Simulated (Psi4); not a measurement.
**Run report: SiH, geometry relaxation (part 1 of 2)**

System: SiH, multiplicity 2.
Method: B3LYP/def2-SVP, UKS, dispersion D3(BJ) (Psi4 1.11).

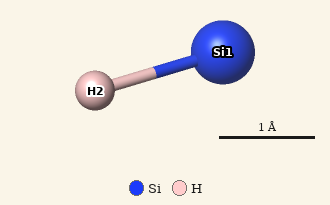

The structure as given in the input (ball-and-stick view, seen at a tilt; atoms are numbered from 1 in the order of the input).

### The input (calc.py)
```python
import psi4
from rdkit import Chem

psi4.set_memory(1600000000)
psi4.set_num_threads(1)
psi4.core.set_output_file('output.dat', False)

rd = Chem.SDMolSupplier('hsi.sdf', removeHs=False, sanitize=False)[0]
xyz = rd.GetConformer().GetPositions()
atoms = '\n'.join(f'{a.GetSymbol()} {x:.4f} {y:.4f} {z:.4f}' for a, (x, y, z) in zip(rd.GetAtoms(), xyz))
molecule = psi4.geometry('0 2\n' + atoms + '\nsymmetry c1')

psi4.set_options({
    'basis': 'def2-SVP',
    'reference': 'uks',
    'geom_maxiter': 50,
})

result, w = psi4.optimize("b3lyp-d3bj", molecule=molecule, return_wfn=True)
print(f'b3lyp-d3bj energy: {result:.10f} Eh')
print(molecule.to_string(dtype='xyz', units='Angstrom'))
```

### File hsi.sdf
```

     RDKit          3D

  2  1  0  0  0  0  0  0  0  0999 V2000
   -0.4912    0.4686   -0.2136 Si  0  0  0  0  0  1  0  0  0  0  0  0
    0.8403    0.5786    0.5225 H   0  0  0  0  0  0  0  0  0  0  0  0
  2  1  1  0
M  RAD  1   1   2
M  END
$$$$
```

Run on 1 thread of AMD EPYC (Zen 3), 32 GiB of memory available, shared host.

Launch command:
```bash
python calc.py
```

### Output
```
gradient() will perform analytic gradient computation.

   => Loading Basis Set <=

    Name: DEF2-SVP
    Role: ORBITAL
    Keyword: BASIS

   => B3LYP-D3(BJ): Empirical Dispersion <=

        s6 =       1.000000
        s8 =       1.988900
        a1 =       0.398100
        a2 =       4.421100

         ---------------------------------------------------------
                                   SCF
                              UKS Reference
                        1 Threads,   1525 MiB Core
         ---------------------------------------------------------

  ==> Geometry <==

    Molecular point group: c1
    Full point group: C_inf_v

    Geometry (in Angstrom), charge = 0, multiplicity = 2:

       Center              X                  Y                   Z               Mass
    ------------   -----------------  -----------------  -----------------  -----------------
         SI           0.000000000000    -0.000000000000    -0.053039374729    27.976926534650
         H           -0.000000000000     0.000000000000     1.472357445774     1.007825032230

  Running in c1 symmetry.

  Rotational constants: A = ************  B =      7.44758  C =      7.44758 [cm^-1]
  Rotational constants: A = ************  B = 223272.87491  C = 223272.87491 [MHz]
  Nuclear repulsion =    4.856756517257002

  Charge       = 0
  Multiplicity = 2
  Electrons    = 15
  Nalpha       = 8
  Nbeta        = 7

  ==> Algorithm <==

  SCF Algorithm Type is DF.
  DIIS enabled.
  MOM disabled.
  Fractional occupation disabled.
  Guess Type is SAD.
  Energy threshold   = 1.00e-08
  Density threshold  = 1.00e-08
  Integral threshold = 1.00e-12

  ==> Primary Basis <==

  Basis Set: DEF2-SVP
    Blend: DEF2-SVP
    Number of shells: 11
    Number of basis functions: 23
    Number of Cartesian functions: 24
    Spherical Harmonics?: true
    Max angular momentum: 2

  ==> DFT Potential <==

   => LibXC <=

    Version 7.1.2

   => Composite Functional: B3LYP-D3BJ2B <=

    B3LYP-d3bj2b Hyb-GGA Exchange-Correlation Functional

    Deriv               =              1
    GGA                 =           TRUE
    Meta                =          FALSE

    Exchange Hybrid     =           TRUE
    MP2 Hybrid          =          FALSE

   => Exchange Functionals <=

    0.0800   Slater exchange
    0.7200         Becke 88

   => Exact (HF) Exchange <=

    0.2000               HF

   => Correlation Functionals <=

    0.1900   Vosko, Wilk & Nusair (VWN5_RPA)
    0.8100   Lee, Yang & Parr

   => LibXC Density Thresholds  <==

    XC_HYB_GGA_XC_B3LYP:  1.00E-15

   => Molecular Quadrature <=

    Radial Scheme          =       TREUTLER
    Pruning Scheme         =           NONE
    Nuclear Scheme         =       TREUTLER

    Blocking Scheme        =         OCTREE
    BS radius alpha        =              1
    Pruning alpha          =              1
    Radial Points          =             75
    Spherical Points       =            302
    Total Points           =          42915
    Total Blocks           =            386
    Max Points             =            256
    Max Functions          =             23
    Weights Tolerance      =       1.00E-15

   => Loading Basis Set <=

    Name: (DEF2-SVP AUX)
    Role: JKFIT
    Keyword: DF_BASIS_SCF

  ==> Integral Setup <==

  DFHelper Memory: AOs need 0.001 GiB; user supplied 1.090 GiB.
  SCF_SUBTYPE=INCORE selected. In-core MEM_DF algorithm will be used.
  Using in-core AOs.

  ==> MemDFJK: Density-Fitted J/K Matrices <==

    J tasked:                   Yes
    K tasked:                   Yes
    wK tasked:                   No
    Memory [MiB]:              1116
    Algorithm:                 Core
    Schwarz Cutoff:           1E-12
    Mask sparsity (%):       0.0000
    Fitting Condition:        1E-10

   => Auxiliary Basis Set <=

  Basis Set: (DEF2-SVP AUX)
    Blend: DEF2-UNIVERSAL-JKFIT
    Number of shells: 44
    Number of basis functions: 146
    Number of Cartesian functions: 175
    Spherical Harmonics?: true
    Max angular momentum: 4

  Cached 100.0% of DFT collocation blocks in 0.027 [GiB].

  Minimum eigenvalue in the overlap matrix is 4.8128118924E-02.
  Reciprocal condition number of the overlap matrix is 1.5441869606E-02.
    Using symmetric orthogonalization.

  ==> Pre-Iterations <==

  SCF Guess: Superposition of Atomic Densities via on-the-fly atomic UHF (no occupation information).

   -------------------------
    Irrep   Nso     Nmo
   -------------------------
     A         23      23
   -------------------------
    Total      23      23
   -------------------------

  ==> Iterations <==

                           Total Energy        Delta E     RMS |[F,P]|

   @DF-UKS iter SAD:  -289.54695753733944   -2.89547e+02   0.00000e+00
   @DF-UKS iter   1:  -289.89989164415283   -3.52934e-01   5.39712e-03 DIIS/ADIIS
   @DF-UKS iter   2:  -289.91179701949187   -1.19054e-02   1.98505e-03 DIIS/ADIIS
   @DF-UKS iter   3:  -289.91352605561701   -1.72904e-03   1.70986e-04 DIIS/ADIIS
   @DF-UKS iter   4:  -289.91354369605875   -1.76404e-05   4.86034e-05 DIIS
   @DF-UKS iter   5:  -289.91354519591340   -1.49985e-06   1.65095e-05 DIIS
   @DF-UKS iter   6:  -289.91354536077631   -1.64863e-07   2.29719e-06 DIIS
   @DF-UKS iter   7:  -289.91354536683605   -6.05974e-09   5.01310e-07 DIIS
   @DF-UKS iter   8:  -289.91354536726226   -4.26212e-10   1.19179e-07 DIIS
   @DF-UKS iter   9:  -289.91354536728323   -2.09752e-11   2.07416e-08 DIIS
   @DF-UKS iter  10:  -289.91354536728392   -6.82121e-13   1.76750e-09 DIIS
  Energy and wave function converged.

  ==> Post-Iterations <==

   Electrons on quadrature grid:
      Nalpha   =    7.9999999892 ; deviation = -1.079e-08
      Nbeta    =    6.9999999876 ; deviation = -1.244e-08
      Ntotal   =   14.9999999768 ; deviation = -2.323e-08

   @Spin Contamination Metric:   3.558246280E-03
   @S^2 Expected:                7.500000000E-01
   @S^2 Observed:                7.535582463E-01
   @S   Expected:                5.000000000E-01
   @S   Observed:                5.000000000E-01

    Orbital Energies [Eh]
    ---------------------

    Alpha Occupied:

       1A    -66.133715     2A     -5.302795     3A     -3.668778
       4A     -3.664747     5A     -3.658728     6A     -0.486929
       7A     -0.278051     8A     -0.188157

    Alpha Virtual:

       9A     -0.121608    10A      0.057911    11A      0.155790
      12A      0.331363    13A      0.391163    14A      0.399943
      15A      0.431376    16A      0.436804    17A      0.439457
      18A      0.442417    19A      0.526584    20A      0.779956
      21A      1.539252    22A      1.541178    23A      2.038156

    Beta Occupied:

       1A    -66.130631     2A     -5.299442     3A     -3.667081
       4A     -3.656919     5A     -3.653716     6A     -0.462542
       7A     -0.266282

    Beta Virtual:

       8A     -0.111637     9A     -0.078501    10A      0.068222
      11A      0.167349    12A      0.335693    13A      0.404947
      14A      0.431896    15A      0.442741    16A      0.471396
      17A      0.482851    18A      0.483487    19A      0.534157
      20A      0.788870    21A      1.538107    22A      1.546508
      23A      2.040524

    Final Occupation by Irrep:
              A
    DOCC [     7 ]
    SOCC [     1 ]
    NA   [     8 ]
    NB   [     7 ]

  @DF-UKS Final Energy:  -289.91354536728392

   => Energetics <=

    Nuclear Repulsion Energy =              4.8567565172570015
    One-Electron Energy =                -410.8420501237112603
    Two-Electron Energy =                 133.1556696565197910
    DFT Exchange-Correlation Energy =     -17.0831142811447485
    Empirical Dispersion Energy =          -0.0008071362046709
    VV10 Nonlocal Energy =                  0.0000000000000000
    Total Energy =                       -289.9135453672838594

  UHF NO Occupations:
  HONO-2 :    6  A 1.9999423
  HONO-1 :    7  A 1.9982771
  HONO-0 :    8  A 1.0000000
  LUNO+0 :    9  A 0.0017229
  LUNO+1 :   10  A 0.0000577
  LUNO+2 :   11  A 0.0000000
  LUNO+3 :   12  A 0.0000000

Computation Completed

Properties will be evaluated at   0.000000,   0.000000,   0.000000 [a0]

Properties computed using the SCF density matrix

 Multipole Moments:

 ------------------------------------------------------------------------------------
     Multipole            Electronic (a.u.)      Nuclear  (a.u.)        Total (a.u.)
 ------------------------------------------------------------------------------------

 L = 1.  Multiply by 2.5417464519 to convert [e a0] to [Debye]
 Dipole X            :         -0.0000000           -0.0000000           -0.0000000
 Dipole Y            :         -0.0000000            0.0000000           -0.0000000
 Dipole Z            :         -1.2872276            1.3791338            0.0919063
 Magnitude           :                                                    0.0919063

 ------------------------------------------------------------------------------------

	total time  =          3 seconds =       0.05 minutes

         ------------------------------------------------------------
                                   SCF GRAD
         ------------------------------------------------------------

  ==> Geometry <==

    Molecular point group: c1
    Full point group: C_inf_v

    Geometry (in Angstrom), charge = 0, multiplicity = 2:

       Center              X                  Y                   Z               Mass
    ------------   -----------------  -----------------  -----------------  -----------------
         SI           0.000000000000    -0.000000000000    -0.053039374729    27.976926534650
         H           -0.000000000000     0.000000000000     1.472357445774     1.007825032230

  Nuclear repulsion =    4.856756517257002

  ==> Basis Set <==

  Basis Set: DEF2-SVP
    Blend: DEF2-SVP
    Number of shells: 11
    Number of basis functions: 23
    Number of Cartesian functions: 24
    Spherical Harmonics?: true
    Max angular momentum: 2

  ==> DFJKGrad: Density-Fitted SCF Gradients <==

    Gradient:                    1
    J tasked:                  Yes
    K tasked:                  Yes
    wK tasked:                  No
    Integrals threads:           1
    Memory [MiB]:             1144
    Schwarz Cutoff:          1E-12
    Fitting Condition:       1E-10

   => Auxiliary Basis Set <=

  Basis Set: (DEF2-SVP AUX)
    Blend: DEF2-UNIVERSAL-JKFIT
    Number of shells: 44
    Number of basis functions: 146
    Number of Cartesian functions: 175
    Spherical Harmonics?: true
    Max angular momentum: 4

  ==> DFT Potential <==

   => LibXC <=

    Version 7.1.2

   => Composite Functional: B3LYP-D3BJ2B <=

    B3LYP-d3bj2b Hyb-GGA Exchange-Correlation Functional

    Deriv               =              1
    GGA                 =           TRUE
    Meta                =          FALSE

    Exchange Hybrid     =           TRUE
    MP2 Hybrid          =          FALSE

   => Exchange Functionals <=

    0.0800   Slater exchange
    0.7200         Becke 88

   => Exact (HF) Exchange <=

    0.2000               HF

   => Correlation Functionals <=

    0.1900   Vosko, Wilk & Nusair (VWN5_RPA)
    0.8100   Lee, Yang & Parr

   => LibXC Density Thresholds  <==

    XC_HYB_GGA_XC_B3LYP:  1.00E-15

   => Molecular Quadrature <=

    Radial Scheme          =       TREUTLER
    Pruning Scheme         =           NONE
    Nuclear Scheme         =       TREUTLER

    Blocking Scheme        =         OCTREE
    BS radius alpha        =              1
    Pruning alpha          =              1
    Radial Points          =             75
    Spherical Points       =            302
    Total Points           =          42915
    Total Blocks           =            386
    Max Points             =            256
    Max Functions          =             23
    Weights Tolerance      =       1.00E-15

  -Total Gradient:
     Atom            X                  Y                   Z
    ------   -----------------  -----------------  -----------------
       1       -0.000000000000     0.000000000000     0.004440673948
       2        0.000000000000     0.000000000000    -0.004439503194

	total time  =          0 seconds =       0.00 minutes

    			-----------------------------------------

    			 OPTKING 3.0: for geometry optimizations

    			        with contributions from

    			-----------------------------------------

	                            ===> Fragment 1 <==

	 Z (Atomic Numbers)          Masses                          Geom
	      14.000000            27.976927          0.00000000 -0.00000000 -0.10022989
	       1.000000             1.007825         -0.00000000  0.00000000  2.78235233

	 - Coordinate -           - BOHR/RAD -       - ANG/DEG -
	 R(1,2)           =         2.882582           1.525397

	        --- Internal Coordinate Step in ANG or DEG, aJ/ANG or AJ/DEG ---
	-------------------------------------------------------------------------------
	           Coordinate      Previous         Force          Change          New
	           ----------      --------        ------          ------        ------
	               R(1,2)       1.52540        0.03658        0.01487       1.54026
	-------------------------------------------------------------------------------

	                                 ==> Convergence Check <==

	Measures of convergence in internal coordinates in au.

	Criteria marked as inactive (o), active & met (*), and active & unmet ( ).
```

Cost: the Psi4 run behind this (2 atoms in its input) took 6 s on one thread of AMD EPYC 7R43 (Zen 3). The machine was shared with other jobs, which can slow a run.
